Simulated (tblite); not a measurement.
**Geometry relaxation, with input and output: C$_{4}$H$_{10}$O$_{2}$SSi$_{2}$**

- system: C$_{4}$H$_{10}$O$_{2}$SSi$_{2}$
- method: GFN2-xTB geometry optimisation, gas phase (tblite 0.8.0)

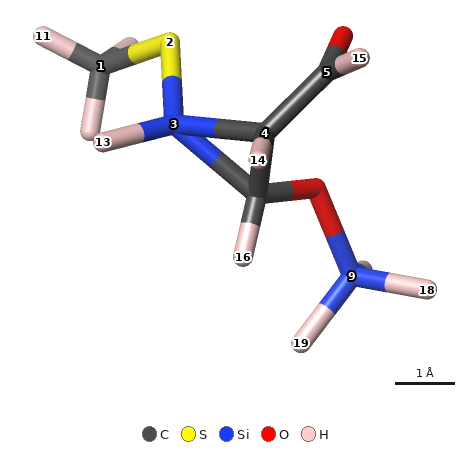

*The structure as given in the input (stick view, seen at a tilt; atoms are numbered from 1 in the order of the input).*

The input
```
{"job": {"kind": "relax", "xc": "GFN2-xTB", "basis": "xTB"}, "charge": 0, "multiplicity": 1}
C     -1.924500    -0.428500    -2.760200
S     -1.926500     0.399100    -1.177000
Si    -1.221500    -0.784200     0.447500
C     -0.511800     0.037300     1.977000
C     -0.717800     1.484700     2.204300
O     -0.768400     2.304700     1.297600
C      0.517400    -0.451100     0.979400
O      1.244600     0.583800     0.428200
Si     2.905900     0.254400     0.230600
H     -1.649900     0.362800    -3.510800
H     -2.904300    -0.876100    -3.048000
H     -1.148300    -1.234900    -2.802500
H     -1.867800    -2.063100     0.784200
H     -0.492200    -0.566700     2.919400
H     -0.834900     1.832900     3.241300
H      1.132900    -1.357300     1.240600
H      3.316500     0.786600    -1.077400
H      3.613400     0.900900     1.347500
H      3.227600    -1.176000     0.301300
```

The first line tells a small driver script what to run in tblite; the rest is the geometry in Å.

Machine: 1 CPU thread, shared host.

Run as:
```bash
OMP_NUM_THREADS=1 python <driver script> task.json out
```

Log
```
step      E/eV     max force
  0    -774.59635    2.688
  1    -774.88236    1.857
  2    -774.95983    1.256
  3    -775.01843    0.691
  4    -775.07905    0.483
  5    -775.11311    0.464
  6    -775.14395    0.425
  7    -775.16510    0.377
  8    -775.18308    0.312
  9    -775.19509    0.257
 10    -775.20660    0.281
 11    -775.22104    0.293
 12    -775.23849    0.323
 13    -775.25304    0.257
 14    -775.26203    0.180
 15    -775.26901    0.236
 16    -775.27776    0.269
 17    -775.28616    0.286
 18    -775.29262    0.211
 19    -775.29783    0.206
 20    -775.30279    0.254
 21    -775.30787    0.227
 22    -775.31226    0.138
 23    -775.31550    0.133
 24    -775.31843    0.128
 25    -775.32153    0.121
 26    -775.32408    0.129
 27    -775.32601    0.106
 28    -775.32788    0.101
 29    -775.33017    0.124
 30    -775.33298    0.149
 31    -775.33605    0.170
 32    -775.33912    0.133
 33    -775.34237    0.163
 34    -775.34589    0.175
 35    -775.34903    0.132
 36    -775.35142    0.128
 37    -775.35319    0.110
 38    -775.35449    0.233
 39    -775.35640    0.118
 40    -775.35912    0.166
 41    -775.36345    0.241
 42    -775.36724    0.221
 43    -775.37180    0.160
 44    -775.37551    0.113
 45    -775.37897    0.113
 46    -775.38226    0.143
 47    -775.38398    0.283
 48    -775.38741    0.199
 49    -775.38946    0.125
 50    -775.39286    0.092
 51    -775.39435    0.137
 52    -775.39706    0.163
 53    -775.39875    0.110
 54    -775.40075    0.095
 55    -775.40287    0.124
 56    -775.40529    0.134
 57    -775.40784    0.267
 58    -775.41036    0.124
 59    -775.41346    0.088
 60    -775.41496    0.105
 61    -775.41718    0.089
 62    -775.41843    0.091
 63    -775.41982    0.103
 64    -775.42163    0.129
 65    -775.42434    0.139
 66    -775.42763    0.168
 67    -775.43071    0.150
 68    -775.43359    0.102
 69    -775.43576    0.121
 70    -775.43901    0.136
 71    -775.44216    0.144
 72    -775.44535    0.148
 73    -775.44784    0.144
 74    -775.45005    0.117
 75    -775.45189    0.094
 76    -775.45343    0.091
 77    -775.45431    0.069
 78    -775.45500    0.059
 79    -775.45569    0.066
 80    -775.45634    0.067
 81    -775.45696    0.076
 82    -775.45759    0.096
 83    -775.45828    0.075
 84    -775.45907    0.064
 85    -775.45983    0.068
 86    -775.46054    0.045
 87    -775.46097    0.089
 88    -775.46126    0.031
 89    -775.46142    0.028
 90    -775.46162    0.029
 91    -775.46183    0.038
 92    -775.46221    0.058
 93    -775.46267    0.065
 94    -775.46321    0.064
 95    -775.46376    0.070
 96    -775.46427    0.066
 97    -775.46470    0.101
 98    -775.46505    0.048
 99    -775.46532    0.064
100    -775.46557    0.036
101    -775.46586    0.040
102    -775.46616    0.038
103    -775.46649    0.034
104    -775.46677    0.029
105    -775.46700    0.034
106    -775.46720    0.031
107    -775.46740    0.029
108    -775.46763    0.035
109    -775.46790    0.045
110    -775.46825    0.053
111    -775.46880    0.065
112    -775.46962    0.069
113    -775.47066    0.148
114    -775.47151    0.088
115    -775.47251    0.068
116    -775.47337    0.062
117    -775.47450    0.080
118    -775.47562    0.072
119    -775.47675    0.118
120    -775.47781    0.155
121    -775.47919    0.107
122    -775.48045    0.123
123    -775.48167    0.104
124    -775.48335    0.089
125    -775.48520    0.113
126    -775.48603    0.167
127    -775.48808    0.106
128    -775.48912    0.111
129    -775.49064    0.104
130    -775.49185    0.090
131    -775.49386    0.104
132    -775.49565    0.123
133    -775.49702    0.153
134    -775.49807    0.182
135    -775.50027    0.107
136    -775.50222    0.097
137    -775.50519    0.126
138    -775.50864    0.183
139    -775.51271    0.163
140    -775.51601    0.210
141    -775.51999    0.189
142    -775.52425    0.181
143    -775.52803    0.180
144    -775.53218    0.171
145    -775.53535    0.193
146    -775.54050    0.148
147    -775.54607    0.174
148    -775.55111    0.324
149    -775.55399    0.368
150    -775.56288    0.326
151    -775.56925    0.154
152    -775.57757    0.214
153    -775.58178    0.192
154    -775.58767    0.187
155    -775.59504    0.189
156    -775.59972    0.223
157    -775.60509    0.232
158    -775.61059    0.200
159    -775.61634    0.155
160    -775.61971    0.167
161    -775.62176    0.146
162    -775.62306    0.065
163    -775.62360    0.054
164    -775.62384    0.052
165    -775.62415    0.045
166    -775.62447    0.046
167    -775.62484    0.055
168    -775.62520    0.055
169    -775.62554    0.045
170    -775.62594    0.047
171    -775.62648    0.062
172    -775.62719    0.056
173    -775.62808    0.066
174    -775.62901    0.073
175    -775.62983    0.058
176    -775.63049    0.062
177    -775.63108    0.046
178    -775.63159    0.056
179    -775.63206    0.076
180    -775.63244    0.049
181    -775.63281    0.041
182    -775.63300    0.036
183    -775.63324    0.043
184    -775.63341    0.041
185    -775.63361    0.028
186    -775.63384    0.032
187    -775.63416    0.041
188    -775.63449    0.048
189    -775.63484    0.047
190    -775.63525    0.040
191    -775.63572    0.044
192    -775.63617    0.044
193    -775.63658    0.045
194    -775.63688    0.034
195    -775.63711    0.024
196    -775.63724    0.024
197    -775.63737    0.020
198    -775.63748    0.024
199    -775.63759    0.024
200    -775.63768    0.020
201    -775.63772    0.014
202    -775.63775    0.011
203    -775.63777    0.012
204    -775.63780    0.012
205    -775.63782    0.016
206    -775.63784    0.014
207    -775.63786    0.011
208    -775.63788    0.011
209    -775.63790    0.011
210    -775.63792    0.012
211    -775.63794    0.010
```

Trajectory as extended XYZ (Å, eV, eV/Å), 6 of the 212 frames kept, from step=0 to step=211
```
19
Properties=species:S:1:pos:R:3:forces:R:3 step=0 energy=-774.59635
C    -1.9245   -0.4285   -2.7602    0.6450  -1.0080  -1.5700
S    -1.9265    0.3991   -1.1770   -0.5080   0.8970   0.8420
Si   -1.2215   -0.7842    0.4475   -1.1550  -0.6780  -1.3520
C    -0.5118    0.0373    1.9770   -0.3010   0.1220   2.5630
C    -0.7178    1.4847    2.2043    0.2790   0.4200  -1.6740
O    -0.7684    2.3047    1.2976    0.0070  -0.8380   1.0050
C     0.5174   -0.4511    0.9794    1.1290  -0.5920  -0.1110
O     1.2446    0.5838    0.4282    2.3090  -1.2100  -0.6560
Si    2.9059    0.2544    0.2306   -0.8200   1.0840   0.0050
H    -1.6499    0.3628   -3.5108   -0.3190  -0.7860   0.7160
H    -2.9043   -0.8761   -3.0480    0.6450   0.4520   0.4520
H    -1.1483   -1.2349   -2.8025   -0.6310   0.7040   0.0400
H    -1.8678   -2.0631    0.7842    0.1970   0.2830  -0.1610
H    -0.4922   -0.5667    2.9194   -0.2100   0.5780  -0.6810
H    -0.8349    1.8329    3.2413   -0.0530  -0.2960   0.1910
H     1.1329   -1.3573    1.2406   -0.6050   1.0170   0.3120
H     3.3165    0.7866   -1.0774   -0.2770  -0.0840   0.2540
H     3.6134    0.9009    1.3475   -0.1330  -0.0540  -0.1140
H     3.2276   -1.1760    0.3013   -0.2000  -0.0130  -0.0610
19
Properties=species:S:1:pos:R:3:forces:R:3 step=42 energy=-775.36724
C    -1.8846   -0.4128   -2.5912   -0.0150  -0.0400  -0.1030
S    -2.1077    0.5876   -1.0679    0.0270  -0.0070  -0.0900
Si   -1.3057   -0.7468    0.3534   -0.0320  -0.0150   0.0980
C    -0.4908    0.0105    1.9305   -0.0700   0.0470  -0.1500
C    -0.5642    1.4556    2.0311    0.0440   0.1740  -0.0750
O    -0.1712    2.2625    1.2211   -0.0700  -0.1360   0.1600
C     0.4836   -0.6548    0.9298   -0.0470  -0.0030   0.0710
O     1.3364    0.1479    0.2204   -0.0300  -0.0240  -0.0230
Si    2.9451    0.3137    0.2505    0.0220   0.1540   0.0000
H    -1.7503    0.2817   -3.4155   -0.0260   0.0200   0.0660
H    -2.7813   -1.0039   -2.7583    0.0590   0.0020   0.0340
H    -1.0133   -1.0545   -2.5106   -0.0450   0.0630   0.0200
H    -2.0372   -1.9770    0.5873   -0.0310  -0.0230   0.0410
H    -0.6485   -0.5208    2.8612    0.0720   0.0040  -0.0780
H    -1.0847    1.7964    2.9565    0.0570  -0.0330  -0.0270
H     0.9625   -1.5371    1.3449    0.0430  -0.0740   0.0360
H     3.1118    1.0824   -0.9696    0.0210  -0.0270  -0.0260
H     3.4423    1.0011    1.4421   -0.0290  -0.0300   0.0480
H     3.5480   -1.0226    0.2071    0.0490  -0.0520  -0.0020
19
Properties=species:S:1:pos:R:3:forces:R:3 step=84 energy=-775.45907
C    -1.8328   -0.3934   -2.6102    0.0030   0.0060   0.0200
S    -2.1508    0.5861   -1.0969   -0.0050   0.0330   0.0060
Si   -1.4404   -0.7381    0.3875   -0.0020  -0.0250   0.0000
C    -0.4106   -0.0146    1.8474   -0.0440  -0.0330  -0.0180
C    -0.2054    1.4173    1.9316   -0.0130  -0.0370   0.0280
O     0.2993    2.1355    1.1024   -0.0270   0.0150  -0.0330
C     0.3819   -0.8840    0.8415    0.0320   0.0190   0.0320
O     1.2976   -0.2674    0.0315   -0.0020  -0.0120  -0.0180
Si    2.7409    0.4171    0.3517   -0.0010   0.0570  -0.0280
H    -2.1505    0.2235   -3.4422   -0.0120   0.0480  -0.0300
H    -2.4167   -1.3053   -2.5864   -0.0230  -0.0540   0.0160
H    -0.7757   -0.6115   -2.6929    0.0590   0.0010   0.0140
H    -2.3338   -1.8144    0.7828    0.0090   0.0300   0.0060
H    -0.5955   -0.4980    2.7983    0.0310   0.0260   0.0070
H    -0.5938    1.8464    2.8819   -0.0120   0.0110   0.0010
H     0.7645   -1.7967    1.2983   -0.0040  -0.0190  -0.0150
H     2.8756    1.2343   -0.8402    0.0020  -0.0080   0.0040
H     2.7994    1.1342    1.6227   -0.0020  -0.0250  -0.0120
H     3.7369   -0.6617    0.4141    0.0100  -0.0330   0.0180
19
Properties=species:S:1:pos:R:3:forces:R:3 step=127 energy=-775.48808
C    -1.6558   -0.2435   -2.4646    0.0450  -0.0120  -0.0090
S    -2.4609    0.4017   -0.9512   -0.0140  -0.0090  -0.0240
Si   -1.5327   -0.8242    0.4924   -0.0310  -0.0320   0.0230
C    -0.4012   -0.0306    1.8374    0.0350  -0.0340  -0.0130
C    -0.3047    1.4172    1.8341   -0.0570  -0.0880   0.0180
O    -0.1212    2.1174    0.8679    0.0340   0.0410  -0.0300
C     0.3267   -0.8602    0.7429    0.0030   0.0250   0.0500
O     1.1780   -0.2072   -0.1171   -0.0040  -0.0040   0.0160
Si    2.6686    0.3333    0.2646   -0.0110   0.0020  -0.0330
H    -1.9878    0.3938   -3.2770    0.0050  -0.0050  -0.0100
H    -1.9768   -1.2673   -2.6354    0.0320   0.0590  -0.0100
H    -0.5770   -0.1822   -2.3572   -0.0530   0.0090   0.0010
H    -2.2760   -1.9862    0.9453   -0.0040   0.0220   0.0170
H    -0.3890   -0.4911    2.8162   -0.0190   0.0310   0.0330
H    -0.4640    1.8697    2.8381    0.0140  -0.0100  -0.0170
H     0.7813   -1.7569    1.1640   -0.0240  -0.0160   0.0040
H     3.0644    0.8637   -1.0239   -0.0210   0.0180  -0.0570
H     2.6573    1.2922    1.3647    0.0200   0.0110   0.0140
H     3.4609   -0.8303    0.6816    0.0500  -0.0060   0.0260
19
Properties=species:S:1:pos:R:3:forces:R:3 step=169 energy=-775.62554
C    -1.2380    0.2294   -2.1310   -0.0220  -0.0340   0.0160
S    -2.5896   -0.2832   -1.0076   -0.0200   0.0080  -0.0280
Si   -1.5945   -1.1548    0.6391   -0.0030   0.0210   0.0110
C    -0.4803   -0.0854    1.8330   -0.0070  -0.0100  -0.0230
C    -0.4636    1.3223    1.5260    0.0050   0.0340  -0.0130
O    -0.3005    1.8184    0.4299   -0.0170  -0.0180   0.0310
C     0.2615   -1.0947    0.9186   -0.0040  -0.0240  -0.0140
O     1.0790   -0.6195   -0.0763    0.0040   0.0080   0.0000
Si    2.4952    0.1791   -0.0281    0.0270  -0.0040  -0.0070
H    -1.7011    0.8493   -2.8914   -0.0140  -0.0160   0.0030
H    -0.8006   -0.6569   -2.5780    0.0350   0.0280   0.0050
H    -0.5048    0.8016   -1.5740   -0.0130   0.0030   0.0100
H    -2.4071   -2.1384    1.3164   -0.0020  -0.0010   0.0070
H    -0.4510   -0.3241    2.8883   -0.0080  -0.0060  -0.0130
H    -0.6757    1.9694    2.4025    0.0090   0.0190   0.0030
H     0.7331   -1.8877    1.4986    0.0180   0.0100  -0.0010
H     2.6925    0.2916   -1.4640    0.0070   0.0060  -0.0040
H     2.4387    1.4534    0.6809   -0.0020  -0.0130   0.0110
H     3.4968   -0.6606    0.6402    0.0060  -0.0090   0.0070
19
Properties=species:S:1:pos:R:3:forces:R:3 step=211 energy=-775.63794
C    -1.2730    0.2542   -2.1098   -0.0040   0.0000  -0.0010
S    -2.6136   -0.4090   -1.0573    0.0000  -0.0030   0.0030
Si   -1.5956   -1.1638    0.6330   -0.0010  -0.0010   0.0020
C    -0.4907   -0.0637    1.8015    0.0000  -0.0070  -0.0040
C    -0.4592    1.3477    1.5074    0.0030  -0.0020   0.0020
O    -0.3149    1.8548    0.4146   -0.0030   0.0030  -0.0030
C     0.2616   -1.0793    0.8947   -0.0010  -0.0070  -0.0070
O     1.0703   -0.5968   -0.1062    0.0010   0.0060   0.0080
Si    2.5229    0.1325   -0.0210   -0.0030  -0.0030  -0.0040
H    -1.7638    0.7051   -2.9655    0.0020   0.0020  -0.0020
H    -0.6273   -0.5575   -2.4252    0.0020  -0.0040  -0.0010
H    -0.7180    0.9986   -1.5492    0.0040   0.0030   0.0000
H    -2.3939   -2.1386    1.3407    0.0050   0.0020  -0.0020
H    -0.4602   -0.3055    2.8562    0.0010   0.0030   0.0020
H    -0.6339    1.9894    2.3962    0.0000   0.0070   0.0030
H     0.7543   -1.8501    1.4867   -0.0010   0.0010   0.0020
H     2.7344    0.3205   -1.4463   -0.0040   0.0030   0.0050
H     2.5079    1.3595    0.7710    0.0010  -0.0040  -0.0010
H     3.4829   -0.7887    0.6014   -0.0010   0.0000   0.0000
```

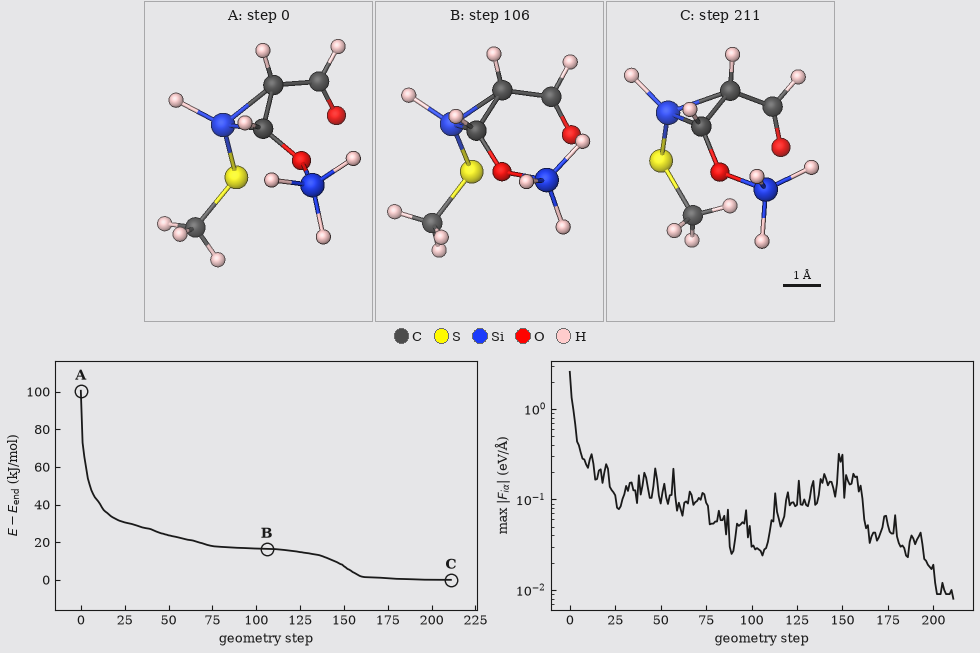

*Frames of the relaxation (ball-and-stick view, seen at a tilt) above the curves, on which the letters mark them (steps are counted from 0).*

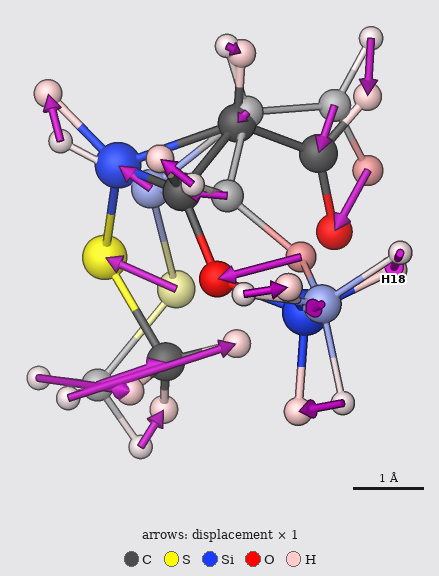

*Start (faint) and end (solid) with the displacements as pink arrows, at true length (ball-and-stick view, seen at a tilt). The two geometries are laid on each other by the best rigid fit.*

Over 211 geometry steps the energy falls by 100.5 kJ/mol. The largest force component goes from 2.6 to 0.008 eV/Å. H12 moves most after the best rigid fit: 2.58 Å. Largest moves by element: H 2.58 Å, O 1.27 Å, S 1.14 Å, C 1.12 Å, Si 0.58 Å. Among the contacts that change: O8–Si9 1.705 → 1.628 Å, Si3–C4 1.876 → 1.948 Å, C1–S2 1.786 → 1.829 Å, C4–C7 1.514 → 1.556 Å. Among the angles that change: C7–O8–Si9 114.5° → 130.1°, C1–S2–Si3 114.7° → 103.7°, O8–Si9–H17 107.8° → 97.8°. (Atoms are counted from 1 in the order of the input.)

Key numbers

| quantity | value |
| --- | --- |
| outcome | converged |
| total energy | −775.6379 eV |
| wall time | 4 s |
| peak memory | 0.18 GiB |

Hardware: one thread of Arm Neoverse N1. The machine was shared with other jobs.
